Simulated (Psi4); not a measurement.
**Single-point calculation of SiN2H6**

The run: single-point calculation of SiN2H6, SMILES NN[SiH3]. Method and program: r2SCAN/may-cc-pVTZ, RKS (Psi4 1.11).

The geometry comes from this level: PBE0-D4/def2-TZVP.

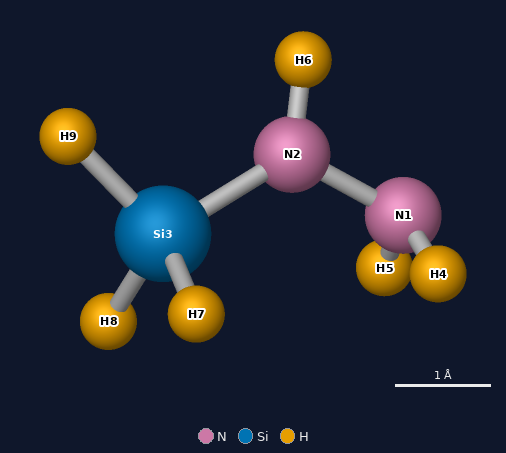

Figure 1. The structure (ball-and-stick view, seen at a tilt; atoms are numbered from 1 in the order of the input).

### The input (h6n2si.dat)
```
memory 1600 mb

molecule {
  N     -1.05597896     1.74799667    -2.27352950
  N     -0.53951681     1.33830404     0.30178926
  Si     0.77176415    -1.39197226     1.45036480
  H      0.50625763     1.43864850    -3.34009093
  H     -2.43869156     0.56238249    -2.86406891
  H     -0.71337161     2.92775268     1.32620979
  H      3.26771441    -1.96531517     0.26380577
  H     -0.88779333    -3.60427464     0.91557231
  H      1.08942711    -1.05314437     4.21975844
  units bohr
  symmetry c1
}

set puream true
set scf_type df
set dft_radial_points 99
set dft_spherical_points 590

energy('r2scan/may-cc-pVTZ')
print_variables()
```

Run on 1 thread of Intel Xeon @ 2.90GHz (Ice Lake), 16 GiB of memory available, shared host.

Launch command:
```bash
psi4 h6n2si.dat h6n2si.out -n 1
```

### What the program printed
```
Psi4 1.11 release

   => Loading Basis Set <=

    Name: MAY-CC-PVTZ
    Role: ORBITAL
    Keyword: BASIS

         ---------------------------------------------------------
                                   SCF
                              RKS Reference
                        1 Threads,   1525 MiB Core
         ---------------------------------------------------------

  ==> Geometry <==

    Molecular point group: c1
    Full point group: C1

    Geometry (in Bohr), charge = 0, multiplicity = 1:

       Center              X                  Y                   Z               Mass
    ------------   -----------------  -----------------  -----------------  -----------------
         N           -1.057264313080     1.706607264316    -2.491030456802    14.003074004430
         N           -0.540802163080     1.296914634316     0.084288303198    14.003074004430
         SI           0.770478796920    -1.433361665684     1.232863843198    27.976926534650
         H            0.504972276920     1.397259094316    -3.557591886802     1.007825032230
         H           -2.439976913080     0.520993084316    -3.081569866802     1.007825032230
         H           -0.714656963080     2.886363274316     1.108708833198     1.007825032230
         H            3.266429056920    -2.006704575684     0.046304813198     1.007825032230
         H           -0.889078683080    -3.645664045684     0.698071353198     1.007825032230
         H            1.088141756920    -1.094533775684     4.002257483198     1.007825032230

  Running in c1 symmetry.

  Rotational constants: A =      1.03548  B =      0.18037  C =      0.16652 [cm^-1]
  Rotational constants: A =  31042.91011  B =   5407.44980  C =   4992.13333 [MHz]
  Nuclear repulsion =  117.177655580685695

  Charge       = 0
  Multiplicity = 1
  Electrons    = 34
  Nalpha       = 17
  Nbeta        = 17

  ==> Algorithm <==

  SCF Algorithm Type is DF.
  DIIS enabled.
  MOM disabled.
  Fractional occupation disabled.
  Guess Type is SAD.
  Energy threshold   = 1.00e-06
  Density threshold  = 1.00e-06
  Integral threshold = 1.00e-12

  ==> Primary Basis <==

  Basis Set: MAY-CC-PVTZ
    Blend: MAY-CC-PVTZ
    Number of shells: 74
    Number of basis functions: 190
    Number of Cartesian functions: 211
    Spherical Harmonics?: true
    Max angular momentum: 3

  ==> DFT Potential <==

   => LibXC <=

    Version 7.1.2

   => Composite Functional: R2SCAN <=

    r2SCAN Meta-GGA XC Functional  (0.1021/acs.jpclett.0c02405)

    Deriv               =              1
    GGA                 =           TRUE
    Meta                =           TRUE

    Exchange Hybrid     =          FALSE
    MP2 Hybrid          =          FALSE

   => Exchange Functionals <=

    1.0000   XC_MGGA_X_R2SCAN

   => Correlation Functionals <=

    1.0000   XC_MGGA_C_R2SCAN

   => LibXC Density Thresholds  <==

    XC_MGGA_C_R2SCAN:  1.00E-15
    XC_MGGA_X_R2SCAN:  1.00E-11

   => Molecular Quadrature <=

    Radial Scheme          =       TREUTLER
    Pruning Scheme         =           NONE
    Nuclear Scheme         =       TREUTLER

    Blocking Scheme        =         OCTREE
    BS radius alpha        =              1
    Pruning alpha          =              1
    Radial Points          =             99
    Spherical Points       =            590
    Total Points           =         502772
    Total Blocks           =           3577
    Max Points             =            256
    Max Functions          =            190
    Weights Tolerance      =       1.00E-15

   => Loading Basis Set <=

    Name: (MAY-CC-PVTZ AUX)
    Role: JKFIT
    Keyword: DF_BASIS_SCF

  ==> Integral Setup <==

  DFHelper Memory: AOs need 0.138 GiB; user supplied 0.138 GiB.
  SCF_SUBTYPE=INCORE selected. In-core MEM_DF algorithm will be used.
  Using in-core AOs.

  ==> MemDFJK: Density-Fitted J/K Matrices <==

    J tasked:                   Yes
    K tasked:                    No
    wK tasked:                   No
    Memory [MiB]:               141
    Algorithm:                 Core
    Schwarz Cutoff:           1E-12
    Mask sparsity (%):       1.4792
    Fitting Condition:        1E-10

   => Auxiliary Basis Set <=

  Basis Set: (MAY-CC-PVTZ AUX)
    Blend: MAY-CC-PVTZ-JKFIT
    Number of shells: 156
    Number of basis functions: 486
    Number of Cartesian functions: 577
    Spherical Harmonics?: true
    Max angular momentum: 4

  Cached 16.7% of DFT collocation blocks in 0.898 [GiB].

  Minimum eigenvalue in the overlap matrix is 3.7144553457E-04.
  Reciprocal condition number of the overlap matrix is 4.2026675523E-05.
    Using symmetric orthogonalization.

  ==> Pre-Iterations <==

  SCF Guess: Superposition of Atomic Densities via on-the-fly atomic UHF (no occupation information).

   -------------------------
    Irrep   Nso     Nmo
   -------------------------
     A        190     190
   -------------------------
    Total     190     190
   -------------------------

  ==> Iterations <==

                           Total Energy        Delta E     RMS |[F,P]|

   @DF-RKS iter SAD:  -402.07253804557968   -4.02073e+02   0.00000e+00
   @DF-RKS iter   1:  -402.16235396210521   -8.98159e-02   4.92372e-03 ADIIS/DIIS
   @DF-RKS iter   2:  -401.04681905506413    1.11553e+00   8.88313e-03 ADIIS/DIIS
   @DF-RKS iter   3:  -402.52200063393070   -1.47518e+00   9.24983e-04 ADIIS/DIIS
   @DF-RKS iter   4:  -402.53764442812417   -1.56438e-02   3.53507e-04 ADIIS/DIIS
   @DF-RKS iter   5:  -402.53945579509809   -1.81137e-03   1.35977e-04 ADIIS/DIIS
   @DF-RKS iter   6:  -402.53968965975935   -2.33865e-04   5.04144e-05 DIIS
   @DF-RKS iter   7:  -402.53972908313898   -3.94234e-05   8.83404e-06 DIIS
   @DF-RKS iter   8:  -402.53973050166587   -1.41853e-06   1.30457e-06 DIIS
   @DF-RKS iter   9:  -402.53973053391240   -3.22465e-08   3.51972e-07 DIIS
  Energy and wave function converged.

  ==> Post-Iterations <==

   Electrons on quadrature grid:
      Ntotal   =   34.0000009945 ; deviation = 9.945e-07

    Orbital Energies [Eh]
    ---------------------

    Doubly Occupied:

       1A    -65.836768     2A    -14.184273     3A    -14.170279
       4A     -5.205033     5A     -3.547153     6A     -3.546076
       7A     -3.545780     8A     -0.925363     9A     -0.719630
      10A     -0.520460    11A     -0.470747    12A     -0.459532
      13A     -0.401705    14A     -0.322196    15A     -0.320170
      16A     -0.228422    17A     -0.217977

    Virtual:

      18A     -0.010048    19A      0.016920    20A      0.032734
      21A      0.043483    22A      0.045189    23A      0.046925
      24A      0.064088    25A      0.073750    26A      0.093470
      27A      0.107197    28A      0.112115    29A      0.120214
      30A      0.139821    31A      0.159338    32A      0.162952
      33A      0.167918    34A      0.187738    35A      0.201104
      36A      0.236851    37A      0.255434    38A      0.279734
      39A      0.280394    40A      0.297700    41A      0.326753
      42A      0.349203    43A      0.376811    44A      0.383755
      45A      0.441502    46A      0.458706    47A      0.491833
      48A      0.517519    49A      0.540706    50A      0.552923
      51A      0.570103    52A      0.572671    53A      0.591842
      54A      0.624375    55A      0.641833    56A      0.651900
      57A      0.659154    58A      0.688186    59A      0.717091
      60A      0.740790    61A      0.752229    62A      0.778899
      63A      0.845563    64A      0.876822    65A      0.911781
      66A      0.925399    67A      0.937729    68A      0.984895
      69A      1.026353    70A      1.049094    71A      1.054076
      72A      1.099233    73A      1.123905    74A      1.130683
      75A      1.188663    76A      1.219720    77A      1.247576
      78A      1.272484    79A      1.300706    80A      1.327673
      81A      1.345811    82A      1.384391    83A      1.396806
      84A      1.407383    85A      1.477770    86A      1.490106
      87A      1.531013    88A      1.541374    89A      1.563005
      90A      1.586276    91A      1.592708    92A      1.611544
      93A      1.626239    94A      1.689758    95A      1.752478
      96A      1.804071    97A      1.854071    98A      1.905949
      99A      1.928424   100A      2.063278   101A      2.421867
     102A      2.443634   103A      2.535193   104A      2.605765
     105A      2.747461   106A      2.819174   107A      2.867737
     108A      2.890400   109A      2.953828   110A      3.031938
     111A      3.172805   112A      3.195451   113A      3.213026
     114A      3.224538   115A      3.267791   116A      3.281179
     117A      3.303240   118A      3.305959   119A      3.335909
     120A      3.358774   121A      3.392256   122A      3.440125
     123A      3.446215   124A      3.460896   125A      3.513233
     126A      3.557107   127A      3.572619   128A      3.585799
     129A      3.594861   130A      3.625668   131A      3.645028
     132A      3.681752   133A      3.701955   134A      3.733156
     135A      3.754300   136A      3.781336   137A      3.812475
     138A      3.919321   139A      3.931841   140A      3.953382
     141A      3.969973   142A      3.981206   143A      4.000260
     144A      4.004690   145A      4.035815   146A      4.074640
     147A      4.102893   148A      4.130407   149A      4.149341
     150A      4.189342   151A      4.247270   152A      4.257008
     153A      4.283444   154A      4.304298   155A      4.330610
     156A      4.335810   157A      4.375513   158A      4.393308
     159A      4.447389   160A      4.491656   161A      4.523926
     162A      4.613349   163A      4.678563   164A      4.744530
     165A      4.760051   166A      4.812347   167A      4.898608
     168A      4.943967   169A      4.967211   170A      4.975310
     171A      5.170653   172A      5.265266   173A      5.349997
     174A      5.390806   175A      5.514483   176A      5.650894
     177A      5.709675   178A      5.826584   179A      5.903864
     180A      5.940472   181A      6.038878   182A      6.083134
     183A      6.128531   184A      6.158800   185A      6.183957
     186A      6.363109   187A      6.866144   188A      6.965950
     189A     10.849788   190A     12.976576

    Final Occupation by Irrep:
              A
    DOCC [    17 ]
    NA   [    17 ]
    NB   [    17 ]

  @DF-RKS Final Energy:  -402.53973053391240

   => Energetics <=

    Nuclear Repulsion Energy =            117.1776555806856948
    One-Electron Energy =                -786.4454595063439228
    Two-Electron Energy =                 303.6526237504306209
    DFT Exchange-Correlation Energy =     -36.9245503586848471
    Empirical Dispersion Energy =           0.0000000000000000
    VV10 Nonlocal Energy =                  0.0000000000000000
    Total Energy =                       -402.5397305339124046

Computation Completed

Properties will be evaluated at   0.000000,   0.000000,   0.000000 [a0]

Properties computed using the SCF density matrix

 Multipole Moments:

 ------------------------------------------------------------------------------------
     Multipole            Electronic (a.u.)      Nuclear  (a.u.)        Total (a.u.)
 ------------------------------------------------------------------------------------

 L = 1.  Multiply by 2.5417464519 to convert [e a0] to [Debye]
 Dipole X            :         -0.3710792            0.4160684            0.0449892
 Dipole Y            :          0.9081401           -0.9846970           -0.0765568
 Dipole Z            :          0.2468651           -0.3709205           -0.1240555
 Magnitude           :                                                    0.1525606

 ------------------------------------------------------------------------------------

	total time  =        183 seconds =       3.05 minutes

  Variable Map:
  ----------------------------------------------------------------------------
  "CURRENT ENERGY"              =>    -402.539730533912
  "CURRENT REFERENCE ENERGY"    =>    -402.539730533912
  "DD SOLVATION ENERGY"         =>       0.000000000000
  "DFT FUNCTIONAL TOTAL ENERGY" =>    -402.539730533912
  "DFT TOTAL ENERGY"            =>    -402.539730533912
  "DFT VV10 ENERGY"             =>       0.000000000000
  "DFT XC ENERGY"               =>     -36.924550358685
  "GRID ELECTRONS ALPHA"        =>      17.000000497262
  "GRID ELECTRONS BETA"         =>      17.000000497262
  "GRID ELECTRONS TOTAL"        =>      34.000000994525
  "NUCLEAR REPULSION ENERGY"    =>     117.177655580686
  "ONE-ELECTRON ENERGY"         =>    -786.445459506344
  "PCM POLARIZATION ENERGY"     =>       0.000000000000
  "PE ENERGY"                   =>       0.000000000000
  "SCF ITERATION ENERGY"        =>    -402.539730533912
  "SCF ITERATIONS"              =>       9.000000000000
  "SCF TOTAL ENERGY"            =>    -402.539730533912
  "TWO-ELECTRON ENERGY"         =>     303.652623750431
  "XC GRID RADIAL POINTS"       =>      99.000000000000
  "XC GRID SPHERICAL POINTS"    =>     590.000000000000
  "XC GRID TOTAL POINTS"        =>  502772.000000000000

  Array Variable Map:
  ----------------------------------------------------------------------------
  "CURRENT DIPOLE"              =>       0.044989174372 ... -0.124055450248 1 by 3
  "SCF DIPOLE"                  =>       0.044989174372 ... -0.124055450248 1 by 3
  "SCF TOTAL ENERGIES"          =>    -402.072538045580 ... -402.539730533912 1 by 10

    Psi4 run time: 0:03:03.05
```

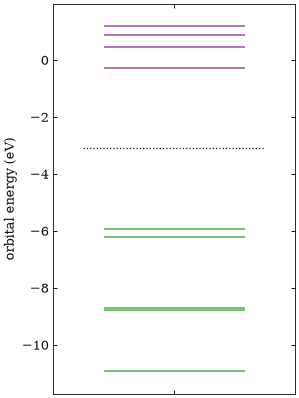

Figure 2. Orbital energies near the frontier; the dotted line parts filled from empty levels, and levels within 0.02 eV of each other stand side by side. Highest filled −5.93 eV, lowest empty −0.27 eV, 5.66 eV apart.

### Results in brief

| quantity | value |
| --- | --- |
| outcome | converged |
| total energy | −402.539731 hartree |
| basis functions | 190 |
| HOMO | −5.93 eV |
| LUMO | −0.27 eV |
| dipole moment | 0.39 D |
| wall time | 3.1 min |
| peak memory | 1.4 GiB |
